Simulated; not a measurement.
A series of calculations on BH₃OCl₂

### Relaxation

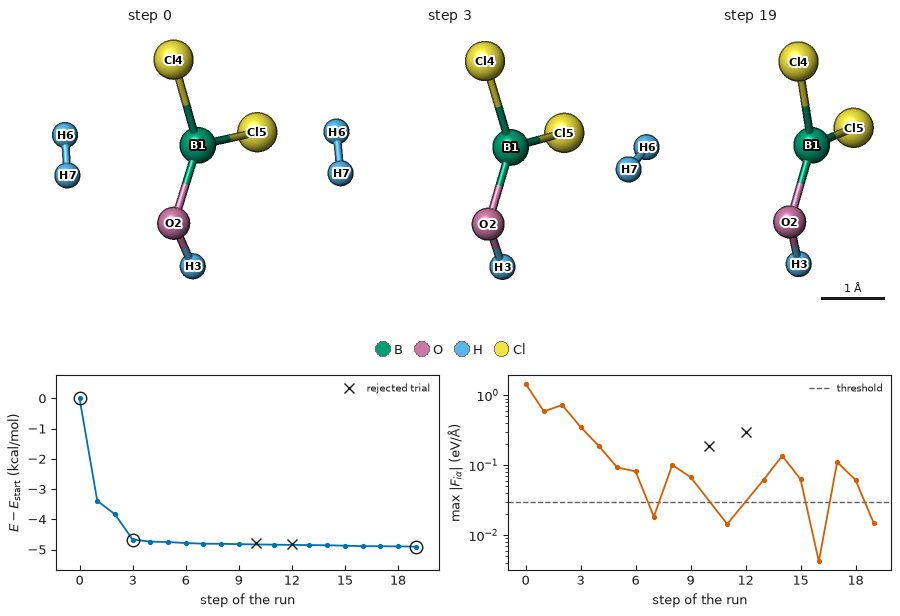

Frames of a relaxation of BH₃OCl₂, marked on the history of the run. The picture is a ball-and-stick view, seen at a tilt.

The run was meant to prepare an end point of a later path (reaction) calculation, from a guessed geometry; whether the relaxed structure still is that end point isn't judged here.

The calculation used an electronic-structure code, RKS PBE0-D4/def2-SVP.

The input:
```yaml
crystal:
  periodic: [false, false, false]
  atoms:
    - { symbol: B, position_ang: [-0.028774, -0.261941, 0.11833] }
    - { symbol: O, position_ang: [-0.003997, -0.479019, 1.472008] }
    - { symbol: H, position_ang: [-0.888333, -0.458116, 1.856949] }
    - { symbol: Cl, position_ang: [1.473591, -0.34509, -0.771969] }
    - { symbol: Cl, position_ang: [-1.554656, 0.001309, -0.724978] }
    - { symbol: H, position_ang: [0.357411, 2.054887, 0.605047] }
    - { symbol: H, position_ang: [0.311758, 1.70597, 1.230212] }
basis:
  gaussian: { orbitals: def2-SVP }
hamiltonian:
  xc: pbe0
  dispersion: d4
relax:
  f_tol: 0.03
  max_steps: 50
```

Launched with:
```bash
dft run input.yaml --threads 1 --pin off --max-ram 2048MiB --backend cpu --events-out ev --progress --plain --runs-dir out
```

Question: Describe the path.

Answer: After 17 accepted moves (19 points after the start) the energy has fallen by 4.90 kcal/mol. The largest force component goes from 1.5 to 0.015 eV/Å. The line search rejected the trial steps at points 10, 12 of the run, counted from 0. The forces were under the threshold at step 7 (counted from 0), but the run went on from there. The atom that moves furthest after the best rigid fit is H7 (0.66 Å). Largest moves by element: H 0.66 Å, Cl 0.48 Å, O 0.30 Å, B 0.28 Å. Some distances before and after: H6–H7 0.717 → 0.761 Å, B1–O2 1.371 → 1.338 Å. From step 0 to 3: H6 moves most (0.53 Å), energy −4.67 kcal/mol. From step 3 to 19: H6 moves most (0.37 Å), energy −0.24 kcal/mol.

Limits of the set-up: the start holds two separate molecules, 2.2 Å apart at their closest, whose relative position is a soft coordinate.

### Relaxation

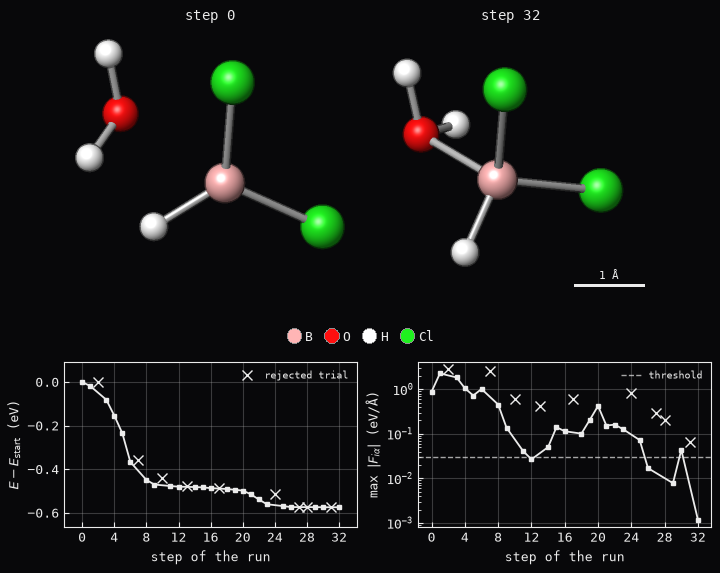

First and last geometry of a relaxation of BH$_{3}$OCl$_{2}$, with the history of the run. A ball-and-stick model, seen from a free direction.

The run was meant to prepare an end point of a later path (reaction) calculation, from a guessed geometry; whether the relaxed structure still is that end point isn't judged here.

These are results of RKS PBE0-D4/def2-SVP, not measurements.

Input file:
```yaml
crystal:
  periodic: [false, false, false]
  atoms:
    - { symbol: B, position_ang: [0.138049, 0.490381, -0.464638] }
    - { symbol: O, position_ang: [0.060052, -0.01758, 2.08843] }
    - { symbol: H, position_ang: [-0.859752, -0.302968, 2.145188] }
    - { symbol: Cl, position_ang: [1.557618, -0.320442, -1.051621] }
    - { symbol: Cl, position_ang: [-1.458502, -0.106656, -0.864407] }
    - { symbol: H, position_ang: [0.236709, 1.544185, 0.092675] }
    - { symbol: H, position_ang: [-0.007174, 0.931081, 1.839973] }
basis:
  gaussian: { orbitals: def2-SVP }
hamiltonian:
  xc: pbe0
  dispersion: d4
relax:
  f_tol: 0.03
  max_steps: 50
```

Launched with:
```bash
dft run input.yaml --threads 1 --pin off --max-ram 2048MiB --backend cpu --events-out ev --progress --plain --runs-dir out
```

**What do the curves and the structures tell?**

It converged. H3 moves most after the best rigid fit: 1.36 Å. Largest moves by element: H 1.36 Å, Cl 0.76 Å, O 0.69 Å, B 0.45 Å. Some distances before and after: B1–O2 2.604 → 1.650 Å, B1–Cl4 1.737 → 1.828 Å, B1–Cl5 1.751 → 1.828 Å, O2–H3 0.965 → 0.974 Å. New bonds form, among them: B1–O2 (2.60 → 1.65 Å). Among the angles between lasting bonds that change: Cl4–B1–Cl5 120.6° → 114.7°, Cl4–B1–H6 120.1° → 114.8°, Cl5–B1–H6 118.8° → 114.8°. The energy falls by 0.574 eV in 23 accepted moves (32 points after the start). The largest force component goes from 0.89 to 0.0012 eV/Å. The line search rejected the trial steps at points 2, 7, 10, 13, 17, 24, 27, 28 and more of the run, counted from 0. The forces were under the threshold at step 12 (counted from 0), but the run went on from there. The run took 88 s on 1 thread of Arm Neoverse V2, with other jobs on the host, peak memory 0.14 GiB.

```tsv
step	E − E(0), eV	largest force component, eV/Å	note
0	0.0000	0.8885	
1	-0.0180	2.2751	
2	0.0011	2.8173	rejected
3	-0.0808	1.8470	
4	-0.1535	1.0568	
5	-0.2344	0.7248	
6	-0.3665	1.0161	
7	-0.3570	2.5780	rejected
8	-0.4488	0.4546	
9	-0.4701	0.1377	
10	-0.4412	0.6164	rejected
11	-0.4767	0.0410	
12	-0.4797	0.0268	
13	-0.4787	0.4221	rejected
15	-0.4829	0.1413	
16	-0.4863	0.1144	
17	-0.4839	0.6030	rejected
18	-0.4904	0.1013	
19	-0.4940	0.2050	
20	-0.4976	0.4238	
22	-0.5385	0.1611	
23	-0.5601	0.1276	
24	-0.5147	0.8205	rejected
25	-0.5687	0.0725	
26	-0.5732	0.0170	
27	-0.5727	0.2884	rejected
29	-0.5736	0.0078	
30	-0.5740	0.0437	
31	-0.5734	0.0663	rejected
32	-0.5741	0.0012
```

### Path

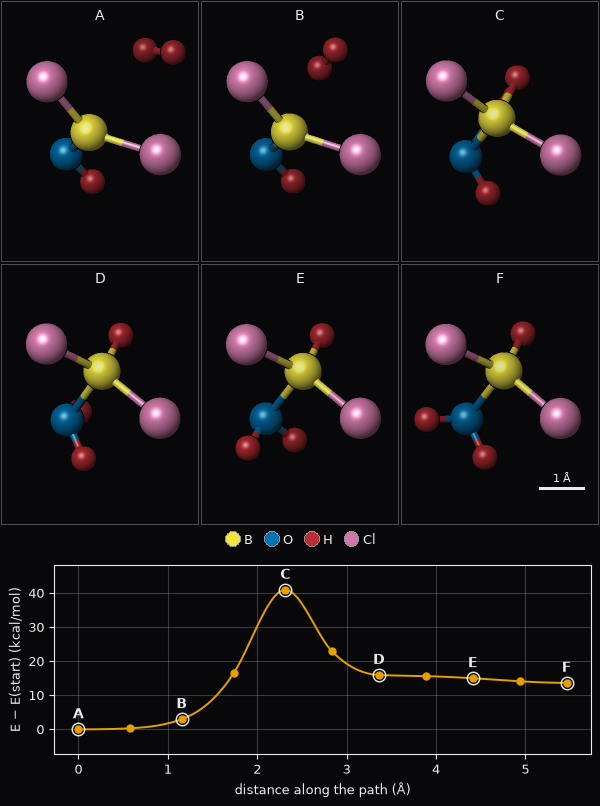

A nudged-elastic-band calculation for BH₃OCl₂, made up at the start of BHOCl2 and H2. Images are numbered from 0 (start) to 10 (end). Frames A to F are images 0, 2, 4, 6, 8, 10. Style: ball-and-stick. Shown from a free direction.

The calculation used an electronic-structure code, RKS PBE0-D4/def2-SVP. Settings: 9 movable images; climbing image; force threshold 0.05 eV/Å; iteration limit 44; starting path through a guess of the saddle point.

> Describe the mechanism and the energy profile.

The energy climbs by 40.9 kcal/mol to image 4 and then falls by 27.3 kcal/mol, so the end point sits at +13.6 kcal/mol. Breaking: H–H (0.76 → 2.90 Å). Forming: B–H (3.19 → 1.20 Å), H–O (3.14 → 0.97 Å). The band converged in 20 iterations. The largest component of the band force went from 59 to 0.012 eV/Å. The climbing image converged on the top of the path. Its vibrational analysis gives one imaginary mode (1383i cm⁻¹), as a transition state must have.

Limits of the set-up: the start holds two separate molecules, 3.1 Å apart at their closest, whose relative position is a soft coordinate.

Cost: 7.6 min on 1 thread of Arm Neoverse V2, on a shared host, peak memory 0.15 GiB.
